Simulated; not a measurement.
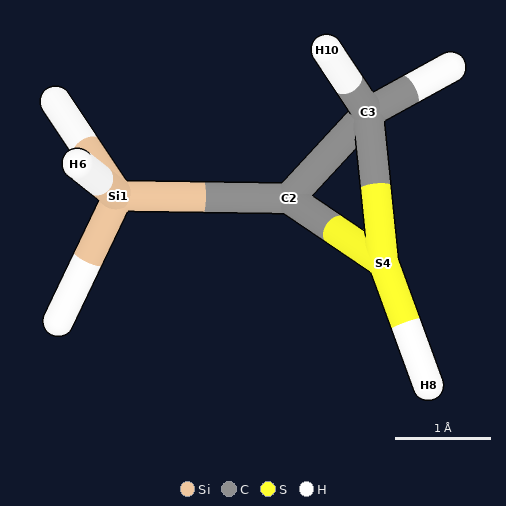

**Figure 1.** The input geometry (stick view, seen at an oblique angle; atoms are numbered from 1 in the order of the input). Bond lengths as drawn: C–C 1.47 Å, C–H 1.07 to 1.13 Å, C–S 1.64 to 1.71 Å, C–Si 1.82 Å, H–S 1.38 Å and H–Si 1.47 to 1.51 Å.

Geometry relaxation, with input and output: C$_{2}$H$_{6}$SSi (part 1 of 2)

The run: geometry relaxation of C$_{2}$H$_{6}$SSi. Method and program: RKS PBE0/def2-SVP.

It belongs to a series of runs on one base structure; here: end point B relaxed. Figures and captions count atoms from 1; the log counts them from 0 in places.

Log:
```
The last accepted step is kept in [file] (removed where the run ends without a failure and the disk answers)
Engine: dft, x86_64-unknown-linux-gnu
Functional definition: PBE0
  parameter a = 0.25
  parameter kappa = 0.804
  parameter beta = 0.06672455060314922
  exchange = (1 - a)*pbe_x(kappa = kappa, mu = beta*pi^2/3) + a*exact_x
  correlation = pbe_c(beta = beta)
1007 factors; integrals over basis functions are off by at most 3.6e-4 eV
mean field evaluation 1: about -20854.5620 eV, gradient 5.1e1 eV
mean field evaluation 2: about -20820.6840 eV, gradient 1.1e2 eV
mean field evaluation 4: about -20861.2264 eV, gradient 1.1e1 eV
mean field evaluation 8: about -20861.5181 eV, gradient 4.1e-1 eV
mean field evaluation 16: about -20861.5186 eV, gradient 6.4e-5 eV
mean field -20861.51860403 eV, -766.6466682530 hartree, gradient 5.3e-6 eV, S^2 0.000000; 0 other end points of the search recorded, 0 dependent functions left out
the calculation of the forces begins
reference -20861.51863045 eV, -766.6466692239 hartree; 24, 24 occupied and 70, 70 virtual orbitals, 1007 factors
relax step   1: F+E_penalty+E_count = -20861.51860403 eV  Δ(F+E_penalty+E_count) = +0.000e0 eV  max|allowed force component| = 5.145e0 eV/Å  Δτ_max = 0.0000 Å  (29 SCF iters, accepted)
these checks for a lower state are left out or cut short: starts, cluster_reference, orbital_swaps, neighbouring_geometries, increment
1007 factors; integrals over basis functions are off by at most 4.1e-4 eV
mean field -20862.99873296 eV, -766.7010619878 hartree, gradient 9.8e-6 eV, S^2 0.000000; 0 other end points of the search recorded, 0 dependent functions left out
the calculation of the forces begins
reference -20862.99875956 eV, -766.7010629654 hartree; 24, 24 occupied and 70, 70 virtual orbitals, 1007 factors
relax step   2: F+E_penalty+E_count = -20862.99873296 eV  Δ(F+E_penalty+E_count) = -1.480e0 eV  max|allowed force component| = 3.465e0 eV/Å  Δτ_max = 0.1960 Å  (35 SCF iters, accepted)
these checks for a lower state are left out or cut short: starts, cluster_reference, orbital_swaps, neighbouring_geometries, increment
1007 factors; integrals over basis functions are off by at most 4.3e-4 eV
mean field evaluation 32: about -20863.6738 eV, gradient 1.2e-5 eV
mean field -20863.67382665 eV, -766.7258712233 hartree, gradient 1.3e-5 eV, S^2 0.000000; 0 other end points of the search recorded, 0 dependent functions left out
the calculation of the forces begins
reference -20863.67385301 eV, -766.7258721919 hartree; 24, 24 occupied and 70, 70 virtual orbitals, 1007 factors
relax step   3: F+E_penalty+E_count = -20863.67382665 eV  Δ(F+E_penalty+E_count) = -6.751e-1 eV  max|allowed force component| = 1.488e0 eV/Å  Δτ_max = 0.1947 Å  (32 SCF iters, accepted)
these checks for a lower state are left out or cut short: starts, cluster_reference, orbital_swaps, neighbouring_geometries, increment
1007 factors; integrals over basis functions are off by at most 4.3e-4 eV
mean field -20863.92298226 eV, -766.7350275230 hartree, gradient 1.1e-5 eV, S^2 0.000000; 0 other end points of the search recorded, 0 dependent functions left out
the calculation of the forces begins
reference -20863.92300831 eV, -766.7350284804 hartree; 24, 24 occupied and 70, 70 virtual orbitals, 1007 factors
relax step   4: F+E_penalty+E_count = -20863.92298226 eV  Δ(F+E_penalty+E_count) = -2.492e-1 eV  max|allowed force component| = 1.173e0 eV/Å  Δτ_max = 0.1948 Å  (31 SCF iters, accepted)
these checks for a lower state are left out or cut short: starts, cluster_reference, orbital_swaps, neighbouring_geometries, increment
1007 factors; integrals over basis functions are off by at most 4.2e-4 eV
mean field -20864.08556178 eV, -766.7410022104 hartree, gradient 8.7e-6 eV, S^2 0.000000; 0 other end points of the search recorded, 0 dependent functions left out
the calculation of the forces begins
reference -20864.08558761 eV, -766.7410031596 hartree; 24, 24 occupied and 70, 70 virtual orbitals, 1007 factors
relax step   5: F+E_penalty+E_count = -20864.08556178 eV  Δ(F+E_penalty+E_count) = -1.626e-1 eV  max|allowed force component| = 6.689e-1 eV/Å  Δτ_max = 0.2000 Å  (31 SCF iters, accepted)
these checks for a lower state are left out or cut short: starts, cluster_reference, orbital_swaps, neighbouring_geometries, increment
1007 factors; integrals over basis functions are off by at most 4.1e-4 eV
mean field -20864.10543475 eV, -766.7417325285 hartree, gradient 2.0e-5 eV, S^2 0.000000; 0 other end points of the search recorded, 0 dependent functions left out
the calculation of the forces begins
reference -20864.10546049 eV, -766.7417334744 hartree; 24, 24 occupied and 70, 70 virtual orbitals, 1007 factors
relax step   6: F+E_penalty+E_count = -20864.10543475 eV  Δ(F+E_penalty+E_count) = -1.987e-2 eV  max|allowed force component| = 3.062e-1 eV/Å  Δτ_max = 0.1997 Å  (31 SCF iters, accepted)
these checks for a lower state are left out or cut short: starts, cluster_reference, orbital_swaps, neighbouring_geometries, increment
1007 factors; integrals over basis functions are off by at most 4.1e-4 eV
mean field -20864.12023427 eV, -766.7422764008 hartree, gradient 1.2e-5 eV, S^2 0.000000; 0 other end points of the search recorded, 0 dependent functions left out
the calculation of the forces begins
reference -20864.12026015 eV, -766.7422773519 hartree; 24, 24 occupied and 70, 70 virtual orbitals, 1007 factors
relax step   7: F+E_penalty+E_count = -20864.12023427 eV  Δ(F+E_penalty+E_count) = -1.480e-2 eV  max|allowed force component| = 3.341e-1 eV/Å  Δτ_max = 0.1248 Å  (30 SCF iters, accepted)
these checks for a lower state are left out or cut short: starts, cluster_reference, orbital_swaps, neighbouring_geometries, increment
1007 factors; integrals over basis functions are off by at most 4.1e-4 eV
mean field evaluation 64: about -20864.1288 eV, gradient 7.5e-2 eV
mean field -20864.12886250 eV, -766.7425934826 hartree, gradient 1.0e-5 eV, S^2 0.000000; 0 other end points of the search recorded, 0 dependent functions left out
the calculation of the forces begins
reference -20864.12888837 eV, -766.7425944332 hartree; 24, 24 occupied and 70, 70 virtual orbitals, 1007 factors
relax step   8: F+E_penalty+E_count = -20864.12886250 eV  Δ(F+E_penalty+E_count) = -8.628e-3 eV  max|allowed force component| = 2.977e-2 eV/Å  Δτ_max = 0.0392 Å  (30 SCF iters, accepted)
these checks for a lower state are left out or cut short: starts, cluster_reference, orbital_swaps, neighbouring_geometries, increment
1007 factors; integrals over basis functions are off by at most 3.9e-4 eV
mean field -20864.12961055 eV, -766.7426209727 hartree, gradient 1.4e-5 eV, S^2 0.000000; 0 other end points of the search recorded, 0 dependent functions left out
the calculation of the forces begins
reference -20864.12963644 eV, -766.7426219241 hartree; 24, 24 occupied and 70, 70 virtual orbitals, 1007 factors
relax step   9: F+E_penalty+E_count = -20864.12961055 eV  Δ(F+E_penalty+E_count) = -7.480e-4 eV  max|allowed force component| = 6.818e-2 eV/Å  Δτ_max = 0.0626 Å  (29 SCF iters, accepted)
these checks for a lower state are left out or cut short: starts, cluster_reference, orbital_swaps, neighbouring_geometries, increment
1007 factors; integrals over basis functions are off by at most 3.9e-4 eV
mean field -20864.13032971 eV, -766.7426474015 hartree, gradient 1.3e-5 eV, S^2 0.000000; 0 other end points of the search recorded, 0 dependent functions left out
the calculation of the forces begins
reference -20864.13035563 eV, -766.7426483540 hartree; 24, 24 occupied and 70, 70 virtual orbitals, 1007 factors
relax step  10: F+E_penalty+E_count = -20864.13032971 eV  Δ(F+E_penalty+E_count) = -7.192e-4 eV  max|allowed force component| = 3.298e-2 eV/Å  Δτ_max = 0.0141 Å  (25 SCF iters, accepted)
these checks for a lower state are left out or cut short: starts, cluster_reference, orbital_swaps, neighbouring_geometries, increment
1007 factors; integrals over basis functions are off by at most 3.9e-4 eV
mean field -20864.13042452 eV, -766.7426508857 hartree, gradient 2.0e-5 eV, S^2 0.000000; 0 other end points of the search recorded, 0 dependent functions left out
the calculation of the forces begins
reference -20864.13045045 eV, -766.7426518386 hartree; 24, 24 occupied and 70, 70 virtual orbitals, 1007 factors
relax step  11: F+E_penalty+E_count = -20864.13042452 eV  Δ(F+E_penalty+E_count) = -9.481e-5 eV  max|allowed force component| = 1.952e-2 eV/Å  Δτ_max = 0.0113 Å  (25 SCF iters, accepted)
1007 factors; integrals over basis functions are off by at most 3.9e-4 eV
mean field evaluation 96: about -20864.1129 eV, gradient 4.4e-1 eV
```

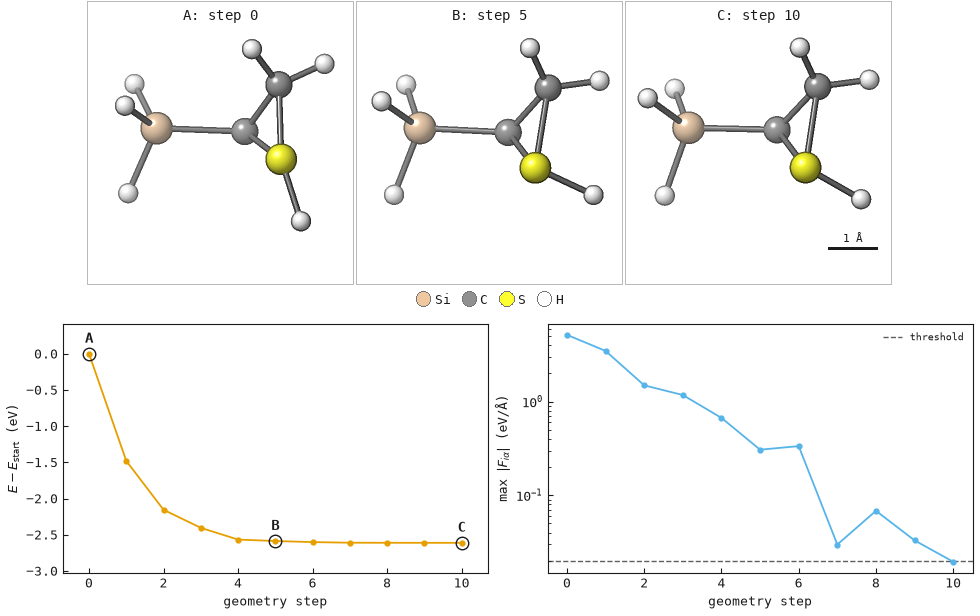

**Figure 2.** Frames of the relaxation (ball-and-stick view, seen at a tilt) above the curves, on which the letters mark them (the first geometry is step 0 here and step 1 in the log).

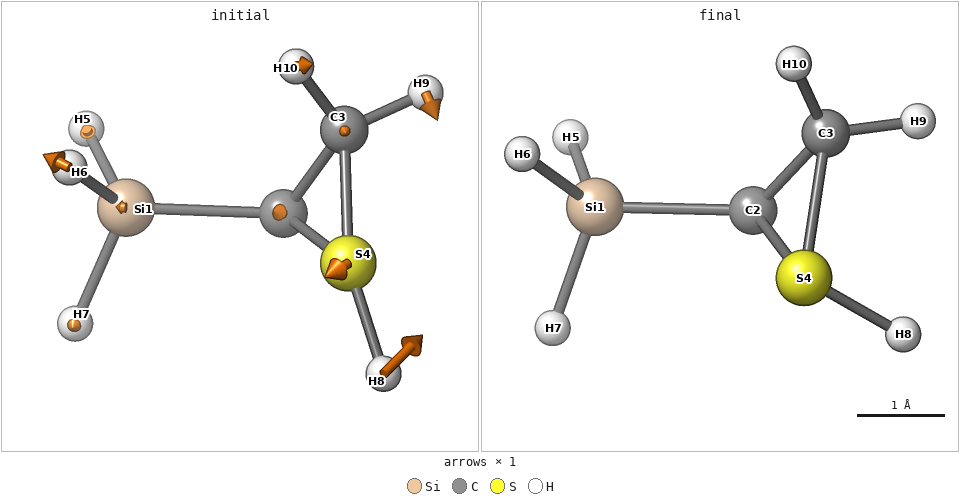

**Figure 3.** Before (left) and after (right) the relaxation, at one scale (ball-and-stick view, seen at a tilt). The orange arrows give the displacements, at true length. Over 10 geometry steps the energy falls by 2.612 eV. The largest force component goes from 5.1 to 0.02 eV/Å. H8 moves most after the best rigid fit: 0.80 Å. Largest moves by element: H 0.80 Å, S 0.41 Å, C 0.20 Å, Si 0.13 Å. Distances before and after: C3–S4 1.641 → 1.843 Å, C2–S4 1.711 → 1.804 Å, Si1–H6 1.466 → 1.513 Å, C3–H9 1.072 → 1.106 Å. Among the angles that change: C3–S4–H8 163.4° → 101.5°, C2–S4–H8 129.7° → 103.5°, Si1–C2–C3 117.9° → 129.1°. (Atoms are counted from 1 in the order of the input.)

```
mean field -20864.13042452 eV, -766.7426508857 hartree, gradient 2.0e-5 eV, S^2 0.000000; 1 other end points of the search recorded, 0 dependent functions left out
the calculation of the forces begins
reference -20864.13045045 eV, -766.7426518386 hartree; 24, 24 occupied and 70, 70 virtual orbitals, 1007 factors
Total energy: -20864.13045045 eV, -766.7426518386 hartree
Atom 0 at    -0.974992     1.068129     0.336999 Å, force     0.008058     0.018493     0.001472 eV/Å
Atom 1 at    -0.078169    -0.368654    -0.381681 Å, force    -0.010575     0.000379     0.012709 eV/Å
Atom 2 at     1.182908    -0.956559     0.024816 Å, force    -0.013911    -0.013849     0.017530 eV/Å
Atom 3 at    -0.307828    -1.954690     0.447107 Å, force     0.019517     0.013956    -0.006437 eV/Å
Atom 4 at    -0.544732     2.300607    -0.395067 Å, force     0.000330    -0.006117    -0.007173 eV/Å
Atom 5 at    -0.765173     1.364407     1.805734 Å, force    -0.001008    -0.007156    -0.000175 eV/Å
Atom 6 at    -2.443879     0.861069     0.146236 Å, force     0.004359    -0.004564    -0.002619 eV/Å
Atom 7 at    -0.336854    -2.858534    -0.589869 Å, force    -0.008434    -0.015618    -0.006808 eV/Å
Atom 8 at     1.807406    -1.493808    -0.712969 Å, force     0.001516     0.012522    -0.004900 eV/Å
Atom 9 at     1.754563    -0.673507     0.929724 Å, force     0.000148     0.001954    -0.003599 eV/Å
Dipole moment:     0.299801    -0.631199     0.129627 e Å
```

Cost: the PBE0/def2-SVP relaxation behind this (10 atoms in its input) took 26 s of wall time on 2 threads of Intel Xeon Platinum 8375C (Ice Lake), with a peak memory of 0.21 GiB. The command was `dft run input.yaml --threads 2 --pin off --max-ram 3072MiB --backend cpu --events-out ev --progress --plain --runs-dir out`. The host was shared, so the time is rough. The program was a development build.
